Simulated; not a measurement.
```
CELL_PARAMETERS angstrom
9.62700 0.00000 0.00000
4.81350 8.33723 0.00000
0.00000 0.00000 29.81650
ATOMIC_POSITIONS crystal
Mg 0.00000 0.00000 0.20123
Mg 0.00000 0.33333 0.20123
Mg 0.00000 0.66667 0.20123
Mg 0.33333 0.00000 0.20123
Mg 0.33333 0.33333 0.20123
Mg 0.33333 0.66667 0.20123
Mg 0.66667 0.00000 0.20123
Mg 0.66667 0.33333 0.20123
Mg 0.66667 0.66667 0.20123
Mg 0.11111 0.11111 0.28862
Mg 0.11111 0.44444 0.28862
Mg 0.11111 0.77778 0.28862
Mg 0.44444 0.11111 0.28862
Mg 0.44444 0.44444 0.28862
Mg 0.44444 0.77778 0.28862
Mg 0.77778 0.11111 0.28862
Mg 0.77778 0.44444 0.28862
Mg 0.77778 0.77778 0.28862
Mg 0.00001 0.99996 0.37342
Mg 0.00003 0.33325 0.37331
Mg 0.99993 0.66669 0.37337
Mg 0.33330 0.99997 0.37338
Mg 0.33321 0.33322 0.37326
Mg 0.33321 0.66685 0.37325
Mg 0.66673 0.99987 0.37337
Mg 0.66688 0.33320 0.37328
Mg 0.66671 0.66668 0.37336
Mg 0.11110 0.11113 0.45976
Mg 0.11102 0.44435 0.45954
Mg 0.11126 0.77767 0.45970
Mg 0.44446 0.11113 0.45961
Mg 0.44446 0.44436 0.45901
Mg 0.44436 0.77773 0.45961
Mg 0.77765 0.11118 0.45970
Mg 0.77792 0.44433 0.45955
Mg 0.77780 0.77770 0.45977
C 0.36521 0.44496 0.58670
C 0.52354 0.44526 0.58671
H 0.26183 0.56744 0.58630
H 0.35461 0.38288 0.55698
H 0.35386 0.38377 0.61638
H 0.62692 0.32279 0.58615
H 0.53394 0.50784 0.55709
H 0.53510 0.50595 0.61648
```

The calculation used DFT PBE+D3(BJ), scalar-relativistic, plane waves, PAW.

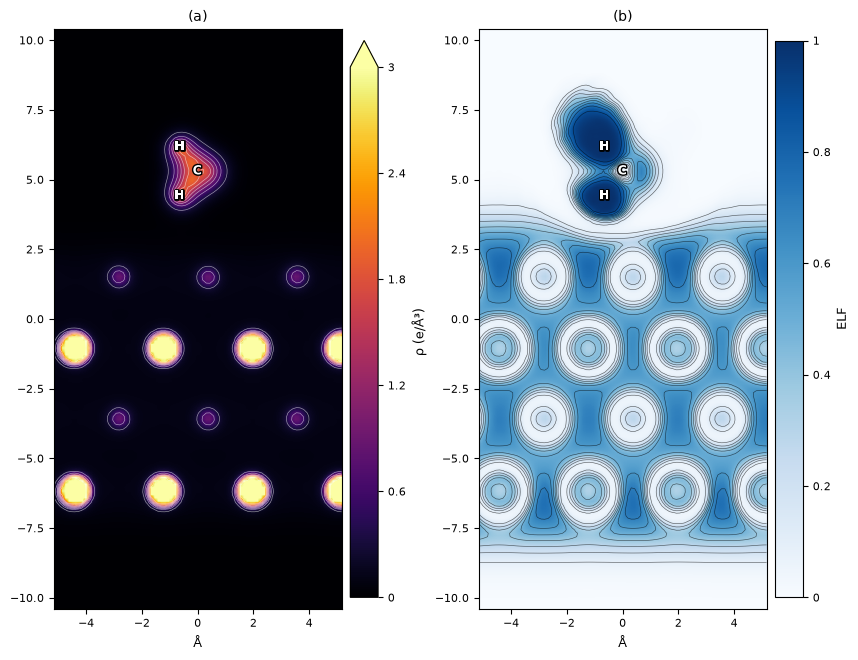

Mg18H3C (slab). (a) valence electron density; (b) ELF on the (100) plane of the calculation cell, a cut from vacuum to vacuum.

In a PAW calculation such maps are meaningful between the atoms, not at the nuclei.

> Interpret the plot.

- The plane passes through C and H nuclei.
- Atoms just off the plane (Mg, 0.3 Å away) can leave unmarked features too.
- C–H (1.10 Å): ρ at the midpoint is about 1.9 e/Å³; the ELF climbs to about 1 towards the hydrogen, as it does in any bond to H; a covalent bond by its length.
- The density dies away to nearly zero in the vacuum.

> Does the calculation make it a metal, or give it a gap?

It is gapless in this calculation (a metal or semimetal).

Cost: the PBE+D3(BJ) relaxation behind this (44 atoms in its input) needed 4.3 min (wall time) on 8 threads of AMD EPYC 9R14 (Zen 4), with a peak memory of 18 GiB. Launch command: `dft run input.yaml --threads 8 --pin off --max-ram 20480MiB --backend cpu --events-out ev --progress --plain --runs-dir out`. The host was shared, so the time is rough. The program was a development build.
